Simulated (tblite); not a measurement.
# Run report: WHO₃F, frequency calculation

The run: frequency calculation of WHO₃F, SMILES [O]=[W](=[O])([OH])[F]. Method and program: GFN1-xTB, R-SCC (tblite 0.8.0).

The geometry was optimised with GFN1-xTB.

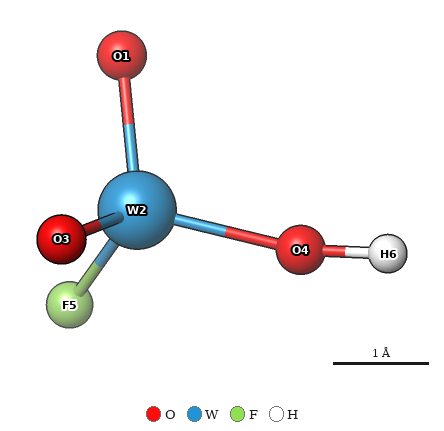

*The structure (ball-and-stick view, seen at a tilt; atoms are numbered from 1 in the order of the input). Sticks mark near contacts.*

## The input (run.py)
```python
"""GFN1-xTB harmonic vibrations"""
import json
import numpy as np
from tblite.interface import Calculator
from tblite.interface import symbols_to_numbers
from ase.data import atomic_masses

symbols = list(map(str, np.loadtxt("molecule.xyz", skiprows=2, usecols=0, dtype=str, ndmin=1)))
numbers = np.array(symbols_to_numbers(symbols))
positions = np.loadtxt("molecule.xyz", skiprows=2, usecols=(1, 2, 3), ndmin=2) / 0.5291772

xtb = Calculator("GFN1-xTB", numbers, positions, charge=0, uhf=0)
xtb.set("verbosity", 0)
xtb.set("accuracy", 0.01)
res = xtb.singlepoint()
h = 0.005  # bohr
n = positions.size
H, D = np.zeros((n, n)), np.zeros((n, 3))
for a in range(n):
    g, d = [], []
    for sign in (1, -1):
        x = positions.ravel().copy()
        x[a] += sign * h
        xtb.update(x.reshape(-1, 3))
        y = xtb.singlepoint()
        g.append(y.get('gradient').ravel())
        d.append(y.get('dipole'))
    H[a], D[a] = (g[0] - g[1]) / (2 * h), (d[0] - d[1]) / (2 * h)
mass = np.repeat(atomic_masses[numbers], 3)
H = (H + H.T) / 2 / np.sqrt(np.outer(mass, mass))
# project out translations and rotations
com = positions - atomic_masses[numbers] @ positions / atomic_masses[numbers].sum()
T = [np.tile(v, len(numbers)) for v in np.eye(3)] + [np.cross(com, v).ravel() for v in np.eye(3)]
U, sv, _ = np.linalg.svd((np.array(T) * np.sqrt(mass)).T)
Q = U[:, (sv > 1e-3 * sv.max()).sum():]
w, V = np.linalg.eigh(Q.T @ H @ Q)
freq = np.sign(w) * np.sqrt(np.abs(w)) * 5140.487
inten = (((Q @ V).T / np.sqrt(mass)) @ D) ** 2
inten = inten.sum(axis=1) * 974.88
print(f"E = {res.get('energy'):.8f} Eh, max gradient {np.abs(res.get('gradient')).max():.2e} Eh/bohr")
print("mode   frequency/cm^-1   IR/(km/mol)")
for i, (v, s) in enumerate(zip(freq, inten), 1):
    print(f"{i:4d} {v:14.2f} {s:14.3f}")
zpe = freq[freq > 0].sum() / 2 / 219474.63
print(f"imaginary modes: {(freq < -10).sum()}, zero-point energy {zpe:.6f} Eh = {zpe * 627.5095:.4f} kcal/mol")
out = {k: np.asarray(res.get(k)).tolist() for k in ("energy", "gradient", "charges", "dipole", "orbital-energies", "orbital-occupations")}
out.update(symbols=symbols, positions=(positions * 0.529177210903).tolist(), frequencies=freq.tolist(), intensities=inten.tolist(), zpe=zpe)
json.dump(out, open("results.json", "w"))
```

## File molecule.xyz
```
6

O     -0.290254    -1.808728    -0.503508
W      0.351252    -0.285312    -0.147679
O      1.489541    -0.394119     1.097879
O     -0.955993     0.826472     0.323193
F      1.137069     0.351376    -1.583206
H     -1.689516     1.246212     0.767120
```

Launch command:
```bash
python run.py
```

## The program's output
```
E = -22.31055937 Eh, max gradient 2.08e-05 Eh/bohr
mode   frequency/cm^-1   IR/(km/mol)
   1         168.01          4.054
   2         182.65         24.626
   3         217.15        155.491
   4         220.42         39.169
   5         284.39         94.722
   6         308.11        339.663
   7         453.68        359.531
   8         628.71         91.835
   9         755.19         99.102
  10        1060.17         54.365
  11        1088.71        129.647
  12        3743.65        125.270
imaginary modes: 0, zero-point energy 0.020756 Eh = 13.0246 kcal/mol
```

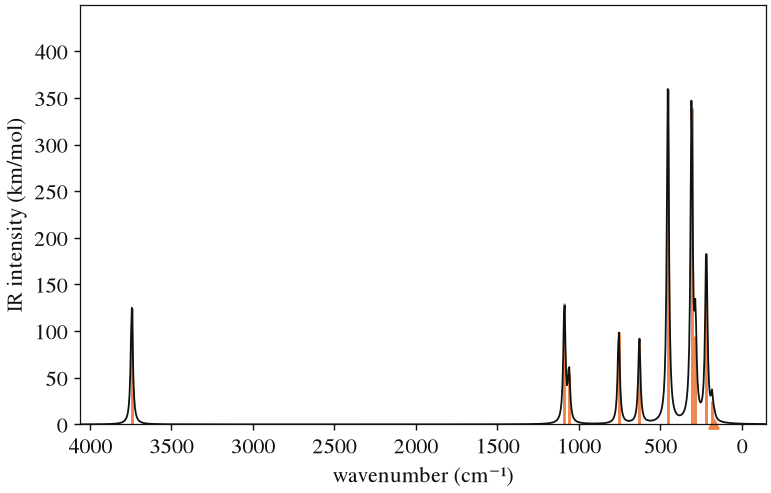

*Harmonic infrared spectrum, unscaled: sticks (degenerate modes added up, dark ones marked on the axis) with a Lorentzian envelope of 16 cm⁻¹ full width, scaled to the tallest stick.*

12 modes from 168 to 3744 cm⁻¹, none imaginary. The strongest line is at 454 cm⁻¹ (360 km/mol). All modes, in cm⁻¹ (km/mol): 168 (4.1), 183 (25), 217 (155), 220 (39), 284 (95), 308 (340), 454 (360), 629 (92), 755 (99), 1060 (54), 1089 (130), 3744 (125).

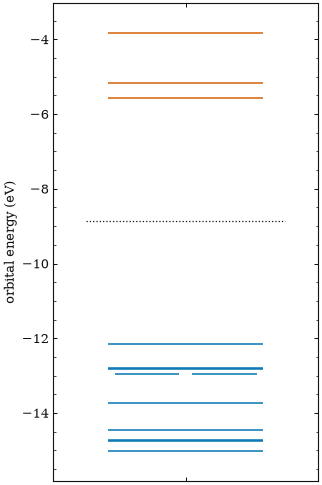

*Orbital energies near the frontier; the dotted line parts filled from empty levels, and levels within 0.02 eV of each other stand side by side.*

Highest filled −12.15 eV, lowest empty −5.58 eV, 6.57 eV apart.

## Key numbers

| quantity | value |
| --- | --- |
| outcome | converged |
| total energy | −22.310559 hartree |
| basis functions | 27 |
| largest force | 0.001 eV/Å |
| HOMO | −12.15 eV |
| LUMO | −5.58 eV |
| zero-point energy | 0.020756 hartree |
| dipole moment | 6.54 D |
| wavenumbers, lowest and highest | 168 and 3744 cm⁻¹ |
| hardware | 1 thread of Intel Xeon @ 2.50GHz (Skylake/Cascade Lake), 189 GiB of memory available, shared host |
| wall time | 0.73 s |
| peak memory | 0.067 GiB |
